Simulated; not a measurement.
# Run report: Cr, single-point calculation

System: Cr (Im-3m, 2 atoms in the cell).
Method: DFT, PBE, norm-conserving pseudopotentials, the program's default files, scalar-relativistic, spin-polarised.

It belongs to a series of runs on one base structure; here: norm-conserving files. Figures and captions count atoms from 1; the log counts them from 0 in places.

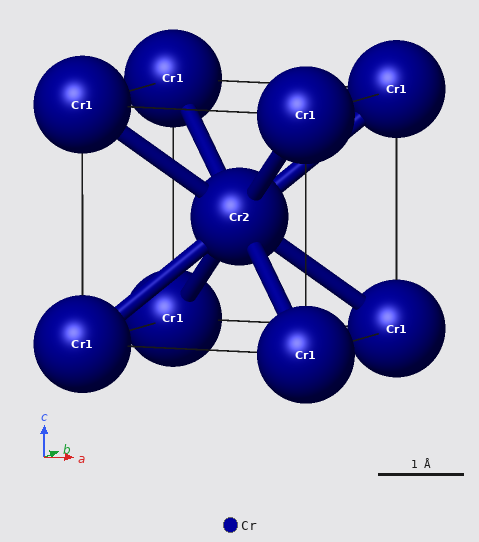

The structure (ball-and-stick view of the cell of the calculation, seen at an oblique angle; atoms are numbered from 1 in the order of the input). Near neighbours in the crystal (not all of them lie inside the picture): Cr has 8 Cr at 2.48 Å.

## Input
```yaml
crystal:
  lattice:
    - [2.8658123414, 0.0, 0.0]
    - [0.0, 2.8658123414, 0.0]
    - [0.0, 0.0, 2.8658123414]
  atoms:
    - { symbol: Cr, position: [0.0, 0.0, 0.0], spin: 1.5 }
    - { symbol: Cr, position: [0.5, 0.5, 0.5], spin: -1.5 }
magnetization:
  spin_polarized: true
kpoints:
  mp_grid: { grid: [18, 18, 18] }
scf:
  occupations: { method: fermi_dirac, width: 0.05 }
hamiltonian:
  xc: pbe
  pseudopotentials: { kind: nc }
output:
  forces: true
  stress: true
  eigenvalues: true
```

Run on 4 threads of Arm Neoverse V2, 24 GiB of memory available, shared host.

Run as:
```bash
dft run input.yaml --threads 4 --pin off --max-ram 10240MiB --backend cpu --events-out ev --progress --plain --runs-dir out
```

## Output
```
Engine: dft, aarch64-unknown-linux-gnu
Pseudopotentials: kind: nc
Pseudopotential: Cr, nc, valence charge 14, recommended cutoff 1278.935154 eV (normal), Cr.nc.paw
Functional definition: PBE
  parameter kappa = 0.804
  parameter beta = 0.06672455060314922
  exchange = pbe_x(kappa = kappa, mu = beta*pi^2/3)
  correlation = pbe_c(beta = beta)
Crystal: 2 atoms, lattice volume = 23.537 Å³
Basis set: ecut = 1278.935154 eV, 2469 PW (Γ), exchange–correlation on 72×72×72 points (8 copies of the dense FFT grid, shifted against one another)
Bands: 20, of which v1, the nominal top of the filled ones, is band 14 counted from 1 (13 counted from 0)
Symmetry: 48 space group operations
Space group: Pm-3m (ITA 221), of the structure as read, at distance tolerance 2.9e-5 Å
Magnetic group: BNS 221.97 (UNI 1599), of the structure as read, at distance tolerance 2.9e-5 Å
k-points: 220 of 5832
Non-local potential: Cr, projectors of the file, l = 0: 2, l = 1: 2, l = 2: 2
Initial density: superposition of atomic densities (chi_scale 0.1, normalization cell)
Starting moments: Σ|m| = 3 μB on 2 of 2 sites
Starting magnetic order: antiferromagnet; a translation exchanges its spin sublattices: spin-degenerate at every k-point
Initial wavefunctions: pseudopotential atomic-orbital guess
Functional: x = pbe(κ = 0.804, μ = 0.2195149727645171), c = pbe(β = 0.06672455060314922)
SCF iter   1: F=—  HF=-5177.155934 eV  |F-HF|=—  |Δ(HF+E_count)|=         —  Δρ=1.44e-1 (↑1.44e-1 ↓1.44e-1)  dr2=1.04e1  dr2_m=1.20e0  M=0.000 μB ∫|m|=1.759 μB  β_m=0.30  ethr=3.10e-3  ⟨swp⟩=5.1  Hψ=18467  notcnv=0
preconditioner: auto → none  [metal: Δε(μ)=0.015 eV  Ē_g=5.674 eV  σ=0.050 eV  W_gap=0.08  n_scr=6 (ndim 8)  ℏωp=26.5 eV  f_vac=0.000  D(μ)=0.98/eV (n_scr^D=6)  sad-step TF]
SCF iter   2: F=—  HF=-5175.093185 eV  |F-HF|=—  |Δ(HF+E_count)|=    2.06e0  Δρ=8.48e-2 (↑8.48e-2 ↓8.48e-2)  dr2=3.43e0  dr2_m=4.68e-1  M=0.000 μB ∫|m|=1.872 μB  β_m=0.30  ethr=3.10e-3  ⟨swp⟩=2.5  Hψ=9557  notcnv=0  defer=177
spin-set hold released at iteration 2 (site moments show no strong build): the magnetisation degrees of freedom join the quasi-Newton model from the next iteration; the mixer history was kept
SCF iter   3: F=—  HF=-5174.235015 eV  |F-HF|=—  |Δ(HF+E_count)|=   8.58e-1  Δρ=3.15e-2 (↑3.15e-2 ↓3.15e-2)  dr2=1.20e-1  dr2_m=8.92e-2  M=0.000 μB ∫|m|=2.170 μB  β_m=0.30  ethr=3.10e-3  ⟨swp⟩=3.1  Hψ=9979  notcnv=0  defer=177
SCF iter   4: F=—  HF=-5174.225355 eV  |F-HF|=—  |Δ(HF+E_count)|=   9.66e-3  Δρ=2.15e-2 (↑2.15e-2 ↓2.15e-2)  dr2=4.26e-2  dr2_m=5.60e-2  M=0.000 μB ∫|m|=2.139 μB  β_m=0.57  ethr=4.30e-4  ⟨swp⟩=3.0  Hψ=8879  notcnv=0  defer=27
SCF iter   5: F=—  HF=-5174.232576 eV  |F-HF|=—  |Δ(HF+E_count)|=   7.22e-3  Δρ=6.04e-3 (↑6.04e-3 ↓6.04e-3)  dr2=4.75e-3  dr2_m=3.29e-3  M=0.000 μB ∫|m|=2.101 μB  β_m=0.69  ethr=1.52e-4  ⟨swp⟩=2.9  Hψ=8438  notcnv=0  defer=27
SCF iter   6: F=—  HF=-5174.232743 eV  |F-HF|=—  |Δ(HF+E_count)|=   1.67e-4  Δρ=9.76e-4 (↑9.76e-4 ↓9.76e-4)  dr2=1.08e-4  dr2_m=9.63e-5  M=0.000 μB ∫|m|=2.085 μB  β_m=0.85  ethr=1.69e-5  ⟨swp⟩=2.9  Hψ=7664  notcnv=0  defer=27
SCF iter   7: F=—  HF=-5174.232780 eV  |F-HF|=—  |Δ(HF+E_count)|=   3.71e-5  Δρ=1.65e-4 (↑1.65e-4 ↓1.65e-4)  dr2=9.64e-7  dr2_m=5.14e-6  M=0.000 μB ∫|m|=2.088 μB  β_m=0.92  ethr=3.86e-7  ⟨swp⟩=2.1  Hψ=7373  notcnv=0  defer=27
SCF iter   8: F=—  HF=-5174.232787 eV  |F-HF|=—  |Δ(HF+E_count)|=   6.14e-6  Δρ=1.09e-4 (↑1.09e-4 ↓1.09e-4)  dr2=3.87e-7  dr2_m=2.41e-6  M=0.000 μB ∫|m|=2.093 μB  β_m=0.96  ethr=3.57e-10  ⟨swp⟩=7.9  Hψ=23791  notcnv=0
SCF iter   9: F=—  HF=-5174.232790 eV  |F-HF|=—  |Δ(HF+E_count)|=   3.44e-6  Δρ=3.62e-5 (↑3.62e-5 ↓3.62e-5)  dr2=2.70e-8  dr2_m=2.70e-7  M=0.000 μB ∫|m|=2.101 μB  β_m=0.98  ethr=3.57e-10  ⟨swp⟩=4.4  Hψ=23861  notcnv=0
SCF iter  10: F=-5174.232791 eV  HF=-5174.232791 eV  |F-HF|=7.29e-10  |Δ(HF+E_count)|=   5.67e-7  Δρ=3.28e-6 (↑3.28e-6 ↓3.28e-6)  dr2=1.34e-10  dr2_m=2.21e-9  M=0.000 μB ∫|m|=2.105 μB  ethr=9.66e-11  ⟨swp⟩=6.3  Hψ=20347  notcnv=0
SCF 1 converged in 10 iterations: F = -5174.232791 eV  dr2 = 1.34e-10
```

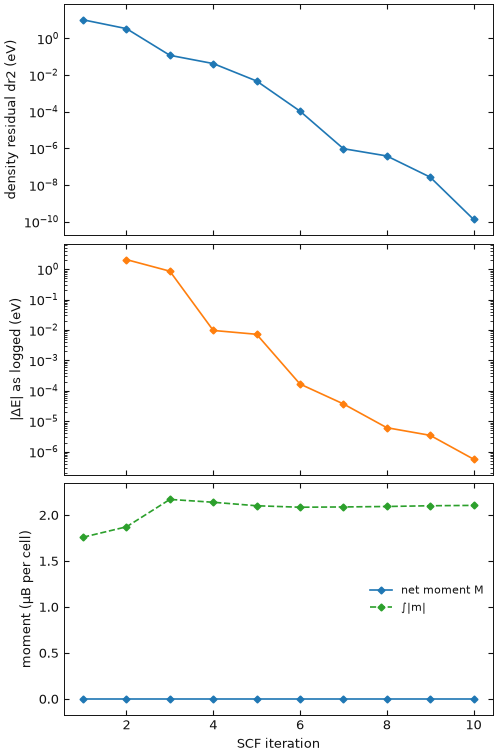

Convergence of the self-consistent field: density residual dr2, size of the energy change and magnetic moment against the SCF iteration. The residual falls at every step. The net moment stays at 0.0 μB per cell.

```
SCF converged after 10 iterations
Magnetization: 0.0000 μB (14.0000 up, 14.0000 down)
Absolute magnetization: 2.1049 μB (∫|ρ↑−ρ↓|)
Spin contamination: 0.4352 ħ² per cell (⟨S²⟩ above its minimum at these occupations)
Per-site moments (μB) at R_I (Å): [(0.9814678142631303, 1.0237698446791872), (-0.9814678142631303, 1.0237698446791872)]
Free energy (F): -5174.232791 eV
Harris-Foulkes:  -5174.232791 eV  (|F-HF|=7.29e-10)
Internal energy: -5174.227074 eV  (E = F + TS)
E sigma→0 (E₀):  -5174.229932 eV
Entropy (-TS):   -0.005717 eV (-2.858 meV/atom)
Fermi energy:    19.150501 eV
--- Per-component energies (eV) ---
  E_band       = -294.504273
  E_kinetic    = 2108.707999
  E_local      = -3229.459541  (includes V_loc(G=0)·N_el)
  E_nonlocal   = -360.563106
  E_hartree    = 987.491489
  E_xc         = -1096.387104
  E_vxc        = -788.172081  (∫ρ·V_xc dr)
  E_ewald      = -3584.016812
  E_smearing   = -0.005717  (= −TS)
  E_closure    = 0.000000  (closes the sum)
  Σ components = -5174.232791   (vs F -5174.232791, Δ=0.00e0)
--- Forces (eV/Å), atoms counted from 1 ---
  atom   1  Cr    -0.00000000     0.00000000     0.00000000
  atom   2  Cr     0.00000000    -0.00000000    -0.00000000
  max |Σ_I F_I| component: 1.43e-28 eV/Å
--- Stress (GPa, compression-positive) ---
       -0.343429       0.000000       0.000000
       -0.000000      -0.343429       0.000000
        0.000000       0.000000      -0.343429
  P = ⅓ Tr σ = -0.3434 GPa (-3.434 kbar)
--- Band table (eV; the first three rows and the last of 440) ---
  k-point 0 ↑: bands = ["-52.9832", "-51.9541", "-24.3197", "-24.3197", "-24.3197", "-23.1558", "-23.1558", "-23.1558", "11.3391", "14.9652", "14.9652", "18.3112", "18.3112", "18.3112", "20.4017", "20.4017", "21.8030", "21.8030", "21.8030", "29.5739"]
  k-point 1 ↑: bands = ["-52.9820", "-51.9545", "-24.3222", "-24.3171", "-24.3171", "-23.1633", "-23.1579", "-23.1579", "11.4062", "14.9996", "15.0030", "18.3063", "18.3063", "18.3326", "20.3546", "20.4196", "21.7128", "21.7128", "21.7762", "29.2334"]
  k-point 2 ↑: bands = ["-52.9785", "-51.9555", "-24.3291", "-24.3095", "-24.3095", "-23.1847", "-23.1639", "-23.1639", "11.6049", "15.1022", "15.1115", "18.2937", "18.2937", "18.3964", "20.2153", "20.4719", "21.4654", "21.4654", "21.6971", "28.3728"]
  k-point 219 ↓: bands = ["-52.9117", "-51.9358", "-24.3653", "-24.3653", "-24.3653", "-23.3743", "-23.3743", "-23.3743", "16.6123", "16.6123", "16.6123", "17.2674", "17.2674", "17.2674", "20.3473", "20.3473", "21.2054", "21.2054", "29.2032", "29.2032"]
```

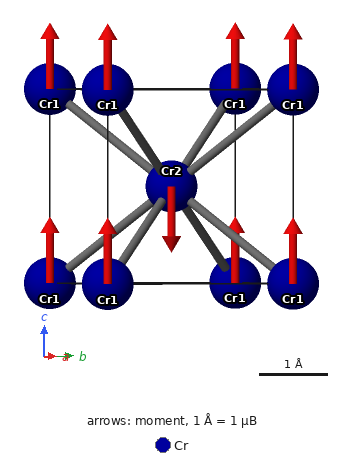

Magnetic moments of the sites as red arrows (ball-and-stick view of the cell of the calculation, seen at an oblique angle; atoms are numbered from 1 in the order of the input); small moments hardly show. The run is collinear, so the axis drawn is arbitrary. Site moments: Cr1 (0.98 μB); Cr2 (−0.98 μB). They are counted near the atoms and needn't add up to the moment of the cell.

## Summary

| quantity | value |
| --- | --- |
| outcome | converged |
| space group (tolerance 0.01 Å) | Im-3m (229) |
| electrons treated | 28 |
| free energy | −5174.2328 eV |
| Fermi energy | 19.151 eV |
| net moment of the cell | 0.00 μB |
| integrated absolute moment | 2.10 μB |
| pressure | −0.34 GPa |
| largest force (length of the vector) | under 0.001 eV/Å |
| wall time | 9.6 s (CPU time 37 s) |
| peak memory | 0.75 GiB |
